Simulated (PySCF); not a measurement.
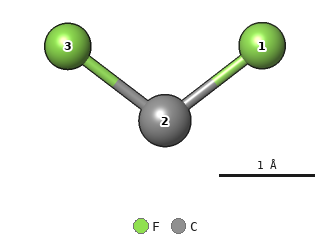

The structure (ball-and-stick view, seen on its broad side; atoms are numbered from 1 in the order of the input). Bond lengths as drawn: C–F 1.29 Å.

# Excited-state calculation of CF$_{2}$

System: CF$_{2}$ (Difluoromethylene).
Method: TDDFT CAM-B3LYP/def2-SVPD, vertical, IEF-PCM chloroform (non-equilibrium linear response), core orbitals frozen in the response (PySCF 2.14.0).

The geometry comes from this level: PBE0-D3(BJ)/def2-SVP. It belongs to a series of runs on one base structure; here: solvent chloroform.

The program's output
```
coarse grid: 3264 points
cycle   1  E = -237.3706431971  dE =  3.789e-01  |g| = 5.944e-01  |ddm| = 1.841e+00
cycle   2  E = -237.3469242245  dE =  2.372e-02  |g| = 7.513e-01  |ddm| = 8.446e-01
cycle   3  E = -237.4383950549  dE = -9.147e-02  |g| = 6.145e-02  |ddm| = 4.600e-01
cycle   4  E = -237.4389983849  dE = -6.033e-04  |g| = 8.142e-03  |ddm| = 4.938e-02
cycle   5  E = -237.4390206852  dE = -2.230e-05  |g| = 1.600e-03  |ddm| = 1.446e-02
cycle   6  E = -237.4390220260  dE = -1.341e-06  |g| = 4.170e-04  |ddm| = 4.882e-03
final grid: 34416 points
cycle   7  E = -237.4689793438  dE = -1.025e-05  |g| = 2.349e-03  |ddm| = 1.275e-02
cycle   8  E = -237.4689790505  dE =  2.933e-07  |g| = 2.752e-03  |ddm| = 2.652e-03
cycle   9  E = -237.4689801782  dE = -1.128e-06  |g| = 1.798e-04  |ddm| = 1.462e-03
cycle  10  E = -237.4689801848  dE = -6.615e-09  |g| = 4.337e-05  |ddm| = 2.398e-04
cycle  11  E = -237.4689801853  dE = -5.452e-10  |g| = 1.292e-05  |ddm| = 6.253e-05
```

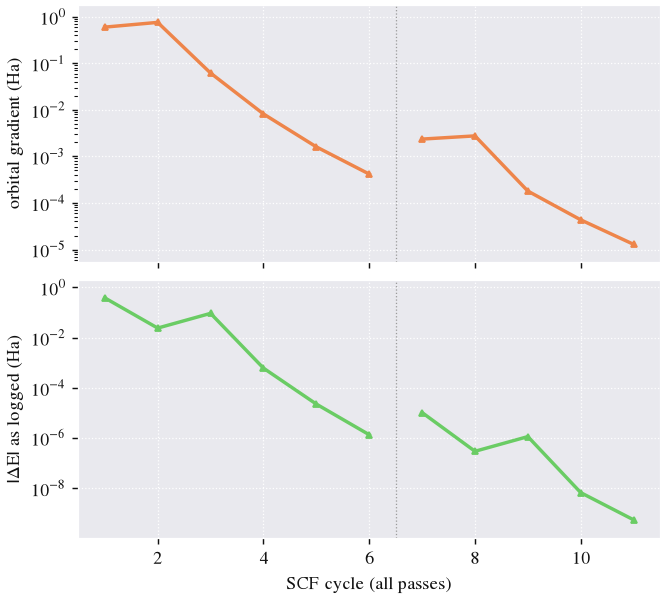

Convergence of the self-consistent field: orbital gradient and size of the energy change against the SCF cycle. The dotted line marks the change from a coarse to the final integration grid. The first 6 cycles use a coarse grid, the final grid takes over at cycle 7, and the field converges after 11 cycles in all.

```
converged SCF energy = -237.4689801853

Static polarisability (au): isotropic 18.331, principal 16.662 17.241 21.092

Singlet excitations
state   eV       nm        f      main configurations
  1   4.6947    264.1   0.03516   H->L 0.99
  2   8.3926    147.7   0.00000   H-1->L 1.00
  3   9.4754    130.8   0.00379   H->L+1 0.97
  4   9.7892    126.7   0.02028   H->L+2 0.57, H-2->L 0.36
  5  10.4610    118.5   0.29586   H->L+3 0.93
  6  10.4994    118.1   0.24022   H-2->L 0.56, H->L+2 0.39
```

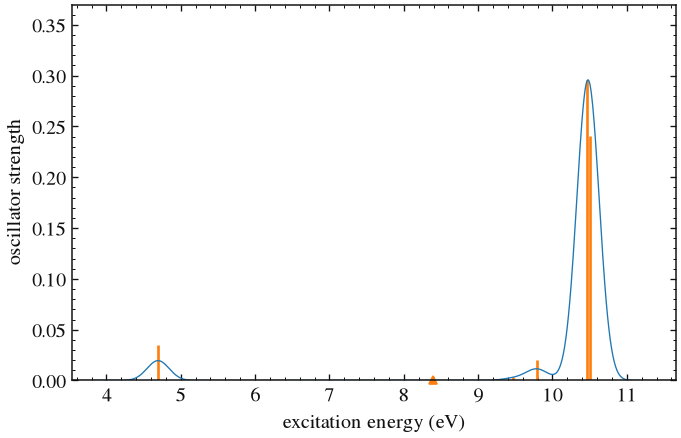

Computed excitations as sticks (degenerate states added up, dark ones marked on the axis), with a Gaussian envelope of 0.35 eV full width at half maximum, scaled to the tallest. Of the 6 states the lowest lies at 4.69 eV (f = 0.035); the strongest line is at 10.46 eV, or 119 nm (f = 0.296).

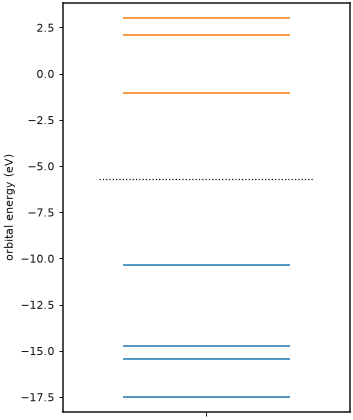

Orbital energies near the frontier; the dotted line parts filled from empty levels, and levels within 0.02 eV of each other stand side by side. Highest filled −10.38 eV, lowest empty −1.04 eV, 9.34 eV apart.

This output came from the following input.

Input file
```
{"job": {"kind": "uv", "xc": "CAM-B3LYP", "basis": "def2-SVPD", "solvent": "chloroform", "nstates": 6, "ntriplets": 0}, "charge": 0, "multiplicity": 1}
F     -1.010011    -0.289485    -0.137922
C     -0.019540     0.488257     0.151230
F      1.035087    -0.233683    -0.035979
```

The first line tells a small driver script what to run in PySCF; the rest is the geometry in Å.

Launched with:
```bash
OMP_NUM_THREADS=1 python <driver script> task.json out
```

Summary

```json
{"quantity": "outcome", "value": "converged"}
{"quantity": "total energy", "value": "−237.468980 hartree"}
{"quantity": "HOMO", "value": "−10.38 eV"}
{"quantity": "LUMO", "value": "−1.04 eV"}
{"quantity": "dipole moment", "value": "0.74 D"}
{"quantity": "mean polarisability", "value": "18.33 a.u."}
{"quantity": "lowest excitation", "value": "4.69 eV"}
{"quantity": "hardware", "value": "1 CPU thread, shared host"}
{"quantity": "wall time", "value": "4.2 s"}
{"quantity": "peak memory", "value": "0.31 GiB"}
```

Hardware used: one thread of Intel Xeon at 2.5 GHz. The machine was shared with other jobs.
